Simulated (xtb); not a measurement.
# Run report: CH$_{3}$BClFOSi, geometry relaxation (part 1 of 4)

- system: CH$_{3}$BClFOSi, SMILES FB1OC1[SiH2]Cl
- method: GFN1-xTB (xtb 6.7.1)

The geometry comes from this level: GFN2-xTB.

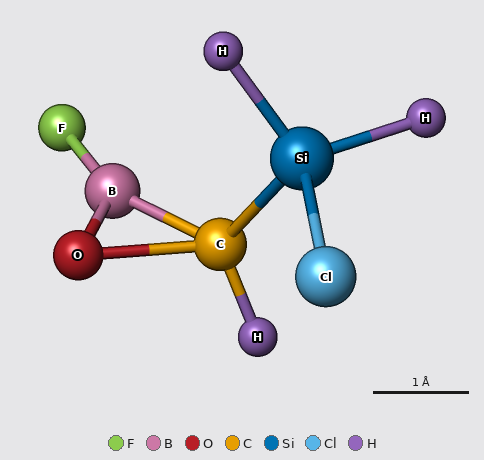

Figure 1. The starting structure (ball-and-stick view, seen at a tilt).

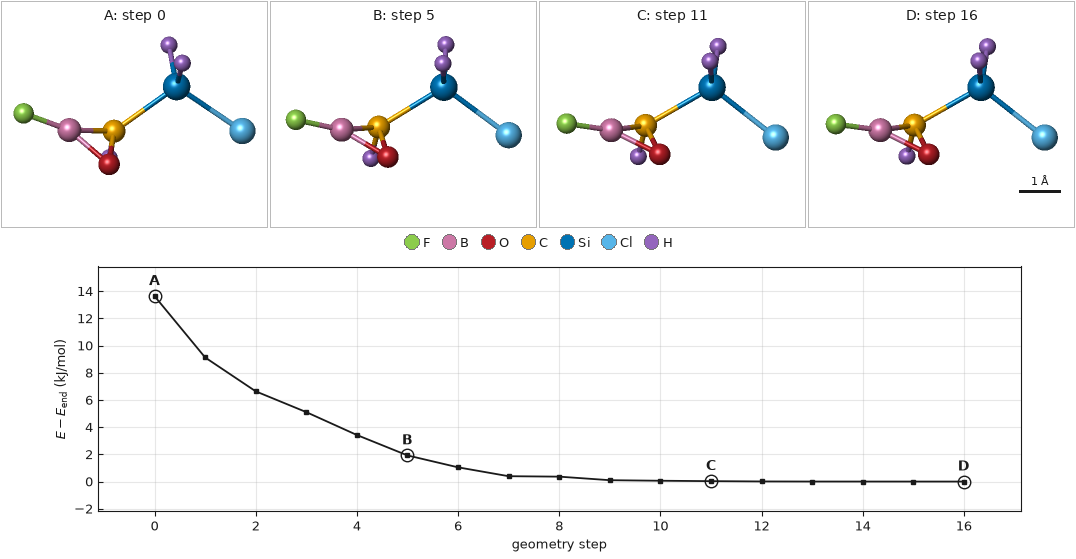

Figure 2. Frames of the relaxation (ball-and-stick view, seen at a tilt) above the curves, on which the letters mark them (steps are counted from 0).

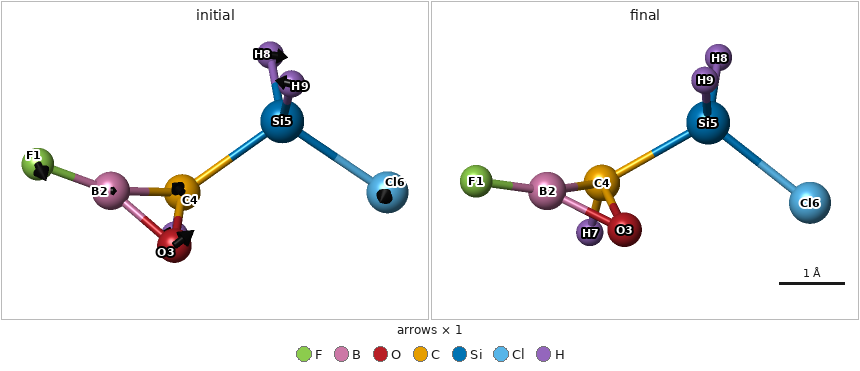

Figure 3. Before (left) and after (right) the relaxation, at one scale (ball-and-stick view, seen at a tilt). The black arrows give the displacements, at true length. O3 moves most after the best rigid fit: 0.41 Å. Largest moves by element: O 0.41 Å, F 0.35 Å, Cl 0.34 Å, C 0.29 Å, H 0.29 Å, B 0.10 Å. Distances before and after: O3–C4 1.519 → 1.591 Å, B2–O3 1.314 → 1.341 Å, Si5–H9 1.459 → 1.444 Å, B2–C4 1.508 → 1.496 Å. Among the angles that change: O3–C4–Si5 111.1° → 86.2°, B2–C4–Si5 124.8° → 115.7°, Si5–C4–H7 116.9° → 124.7°. Over 16 geometry steps the energy falls by 13.6 kJ/mol. (Atoms are counted from 1 in the order of the input.)

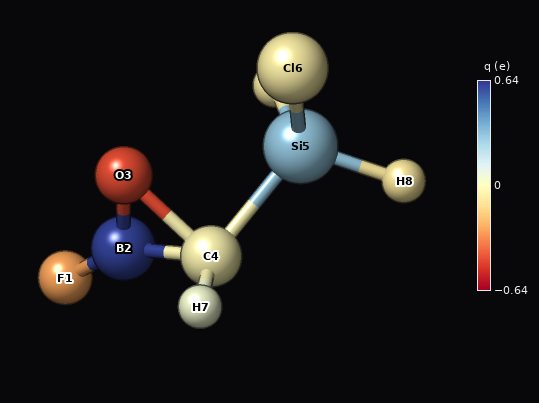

Figure 4. Mulliken charges, as the colour of each atom (ball-and-stick view, seen at a tilt; atoms are numbered from 1 in the order of the input). By element: F −0.27, B +0.61, O −0.45, C −0.03, Si +0.30, Cl −0.06 and H −0.08 to +0.04 e.

The input that produced these results follows, with the program's output.

The input (mol.coord):
```
$coord
      3.208036863687     -4.532035678384      0.515044855267  f
      2.428468145495     -2.265271397373     -0.077081928623  b
      3.147849086618      0.105012080745      0.108262409680  o
      0.611080736920     -0.354607107286     -1.155643114254  c
     -2.037332632220      1.197160397212      0.670720493413  si
     -2.117135766463      4.897811067066     -0.086832915427  cl
      0.754454257996      0.101270423019     -3.153178114289  h
     -4.388662157308      0.028969501491     -0.189067098769  h
     -1.606777431986      0.821728508032      3.367794310263  h
$end
```

Command:
```bash
xtb -o vtight --gfn 1 -- mol.coord | tee xtb.out
```

The program's output:
```
* xtb version 6.7.1
   ID    Z sym.   atoms
    1    9 f      1
    2    5 b      2
    3    8 o      3
    4    6 c      4
    5   14 si     5
    6   17 cl     6
    7    1 h      7-9

           -------------------------------------------------
          |                Calculation Setup                |
           -------------------------------------------------

          program call               : xtb -o vtight --gfn 1 -- mol.coord
          coordinate file            : mol.coord
          omp threads                :                     1

           -------------------------------------------------
          |                 G F N 1 - x T B                 |
           -------------------------------------------------

      * Hamiltonian:
        H0-scaling (s, p, d)           1.850000    2.250000    2.000000
        zeta-weighting                 0.000000
      * Dispersion:
        s8                             2.400000
        a1                             0.630000
        a2                             5.000000
        s9                             0.000000
      * Repulsion:
        kExp                           1.500000
        rExp                           1.000000
      * Coulomb:
        alpha                          2.000000
        third order                    atomic
        anisotropic                    false
      * Halogen bond correction:
        rad-scale                      1.300000
        damping                        0.440000

          ...................................................
          :                      SETUP                      :
          :.................................................:
          :  # basis functions                  42          :
          :  # atomic orbitals                  40          :
          :  # shells                           20          :
          :  # electrons                        34          :
          :  # halogen bonds                     1          :
          :  max. iterations                   250          :
          :  Hamiltonian                  GFN1-xTB          :
          :  restarted?                      false          :
          :  GBSA solvation                  false          :
          :  PC potential                    false          :
          :  electronic temp.          300.0000000     K    :
          :  accuracy                    1.0000000          :
          :  -> integral cutoff          0.2500000E+02      :
          :  -> integral neglect         0.1000000E-07      :
          :  -> SCF convergence          0.1000000E-05 Eh   :
          :  -> wf. convergence          0.2000000E-04 e    :
          :  Broyden damping             0.4000000          :
          :  net charge                          0          :
          :  unpaired electrons                  0          :
          ...................................................

 iter      E             dE          RMSdq      gap      omega  full diag
   1    -21.2057389 -0.212057E+02  0.850E+00    6.11       0.0  T
   2    -21.3242522 -0.118513E+00  0.472E+00    6.10       1.0  T
   3    -21.3260512 -0.179904E-02  0.142E+00    5.87       1.0  T
   4    -21.3266423 -0.591020E-03  0.209E-01    6.03       1.0  T
   5    -21.3268426 -0.200334E-03  0.660E-02    5.97       1.0  T
   6    -21.3268640 -0.213958E-04  0.125E-02    5.99       2.7  T
   7    -21.3268655 -0.151712E-05  0.160E-03    5.98      20.8  T
   8    -21.3268655 -0.466601E-08  0.737E-04    5.98      45.2  T
   9    -21.3268655 -0.140395E-08  0.139E-04    5.98     239.4  T
  10    -21.3268655  0.156291E-09  0.155E-04    5.98     214.9  T

   *** convergence criteria satisfied after 10 iterations ***

         #    Occupation            Energy/Eh            Energy/eV
      -------------------------------------------------------------
         1        2.0000           -0.9293291             -25.2883
       ...           ...                  ...                  ...
        11        2.0000           -0.5349018             -14.5554
        12        2.0000           -0.5019062             -13.6576
        13        2.0000           -0.4999961             -13.6056
        14        2.0000           -0.4926512             -13.4057
        15        2.0000           -0.4669362             -12.7060
        16        2.0000           -0.4540165             -12.3544
        17        2.0000           -0.4324021             -11.7663 (HOMO)
        18                         -0.2125724              -5.7844 (LUMO)
        19                         -0.1765211              -4.8034
        20                         -0.1741869              -4.7399
        21                         -0.1671665              -4.5488
        22                         -0.1182534              -3.2178
       ...                                ...                  ...
        40                          1.3981482              38.0456
      -------------------------------------------------------------
                  HL-Gap            0.2198297 Eh            5.9819 eV
             Fermi-level           -0.3224872 Eh           -8.7753 eV

 SCC (total)                   0 d,  0 h,  0 min,  0.017 sec
 SCC setup                      ...        0 min,  0.000 sec (  0.736%)
 Dispersion                     ...        0 min,  0.000 sec (  0.296%)
 classical contributions        ...        0 min,  0.000 sec (  0.169%)
 integral evaluation            ...        0 min,  0.004 sec ( 26.314%)
 iterations                     ...        0 min,  0.005 sec ( 26.995%)
 molecular gradient             ...        0 min,  0.007 sec ( 43.822%)
 printout                       ...        0 min,  0.000 sec (  1.589%)

         :::::::::::::::::::::::::::::::::::::::::::::::::::::
         ::                     SUMMARY                     ::
         :::::::::::::::::::::::::::::::::::::::::::::::::::::
         :: total energy             -21.191910418088 Eh    ::
         :: gradient norm              0.035043304652 Eh/a0 ::
         :: HOMO-LUMO gap              5.981869308899 eV    ::
         ::.................................................::
         :: SCC energy               -21.326865509112 Eh    ::
         :: -> electrostatic           0.054467592849 Eh    ::
         :: repulsion energy           0.138214624516 Eh    ::
         :: dispersion energy         -0.003259533491 Eh    ::
         :: halogen bond corr.         0.000000000000 Eh    ::
         :: add. restraining           0.000000000000 Eh    ::
         :: total charge               0.000000000000 e     ::
         :::::::::::::::::::::::::::::::::::::::::::::::::::::

      -----------------------------------------------------------
     |                   =====================                   |
     |                        A N C O P T                        |
     |                   =====================                   |
     |               Approximate Normal Coordinate               |
     |                Rational Function Optimizer                |
      -----------------------------------------------------------
      -----------------------------------------------------------
     |                   =====================                   |
     |                        A N C O P T                        |
     |                   =====================                   |
     |               Approximate Normal Coordinate               |
     |                Rational Function Optimizer                |
      -----------------------------------------------------------

          ...................................................
          :                      SETUP                      :
          :.................................................:
          :   optimization level         verytight          :
          :   max. optcycles                   200          :
          :   ANC micro-cycles                  20          :
          :   degrees of freedom                21          :
          :.................................................:
          :   RF solver                   davidson          :
          :   write xtbopt.log                true          :
          :   linear?                        false          :
          :   energy convergence         0.1000000E-06 Eh   :
          :   grad. convergence          0.2000000E-03 Eh/α :
          :   maxmium RF displ.          1.0000000          :
          :   Hlow (freq-cutoff)         0.1000000E-01      :
          :   Hmax (freq-cutoff)         5.0000000          :
          :   S6 in model hess.         20.0000000          :
          ...................................................

generating ANC from exact Hessian ...
Using Lindh-Hessian (1995)
 Shifting diagonal of input Hessian by    8.1665980557256660E-003
 Lowest  eigenvalues of input Hessian
    0.000000    0.000000    0.000000    0.000000    0.000000    0.000000
    0.010000    0.012384    0.016745    0.019099    0.021711    0.026800
    0.034347    0.047672    0.055760    0.098398    0.132469    0.199349
 Highest eigenvalues
    0.597972    0.622147    1.009161    1.193978    1.298328    2.301231

........................................................................
.............................. CYCLE    1 ..............................
........................................................................

 iter      E             dE          RMSdq      gap      omega  full diag
   1    -21.3268655 -0.213269E+02  0.270E-05    5.98       0.0  T
   2    -21.3268655 -0.657252E-11  0.705E-06    5.98    4724.9  T
   3    -21.3268655 -0.341061E-12  0.265E-06    5.98   12596.2  T
     SCC iter.                  ...        0 min,  0.002 sec
     gradient                   ...        0 min,  0.007 sec
 * total energy  :   -21.1919104 Eh     change       -0.2415561E-09 Eh
   gradient norm :     0.0350445 Eh/α   predicted     0.0000000E+00 (-100.00%)
   displ. norm   :     0.2290024 α      lambda       -0.2656984E-02
   maximum displ.:     0.1478261 α      in ANC's #4, #7, #3, ...

........................................................................
.............................. CYCLE    2 ..............................
........................................................................

 iter      E             dE          RMSdq      gap      omega  full diag
   1    -21.3244199 -0.213244E+02  0.765E-02    6.03       0.0  T
   2    -21.3244260 -0.609011E-05  0.409E-02    6.03       1.0  T
   3    -21.3244261 -0.897942E-07  0.140E-02    6.03       2.4  T
   4    -21.3244263 -0.203176E-06  0.203E-03    6.03      16.4  T
   5    -21.3244263 -0.713088E-08  0.525E-04    6.03      63.5  T
   6    -21.3244263 -0.606896E-09  0.113E-04    6.03     296.3  T
   7    -21.3244263 -0.118625E-10  0.217E-05    6.03    1538.3  T
     SCC iter.                  ...        0 min,  0.004 sec
     gradient                   ...        0 min,  0.007 sec
 * total energy  :   -21.1936280 Eh     change       -0.1717584E-02 Eh
   gradient norm :     0.0165057 Eh/α   predicted    -0.1398162E-02 ( -18.60%)
   displ. norm   :     0.2530152 α      lambda       -0.1431000E-02
   maximum displ.:     0.1695622 α      in ANC's #4, #1, #9, ...

........................................................................
.............................. CYCLE    3 ..............................
........................................................................

 iter      E             dE          RMSdq      gap      omega  full diag
   1    -21.3220890 -0.213221E+02  0.925E-02    6.09       0.0  T
   2    -21.3220995 -0.104731E-04  0.533E-02    6.09       1.0  T
   3    -21.3220998 -0.340510E-06  0.134E-02    6.09       2.5  T
   4    -21.3221002 -0.394659E-06  0.281E-03    6.09      11.9  T
   5    -21.3221002 -0.398537E-07  0.722E-04    6.09      46.2  T
   6    -21.3221002 -0.854840E-09  0.225E-04    6.09     148.3  T
   7    -21.3221002 -0.373781E-10  0.211E-05    6.09    1580.7  T
   8    -21.3221002 -0.220979E-11  0.514E-06    6.09    6482.1  T
     SCC iter.                  ...        0 min,  0.004 sec
     gradient                   ...        0 min,  0.008 sec
 * total energy  :   -21.1945764 Eh     change       -0.9484046E-03 Eh
   gradient norm :     0.0108816 Eh/α   predicted    -0.7613010E-03 ( -19.73%)
   displ. norm   :     0.2641817 α      lambda       -0.8099397E-03
   maximum displ.:     0.1482066 α      in ANC's #1, #4, #8, ...
```

Run time: the xtb run behind this (9 atoms in its input) took 0.36 s on one thread of Intel Xeon at 2.7 GHz. The host was shared, so the time is rough.
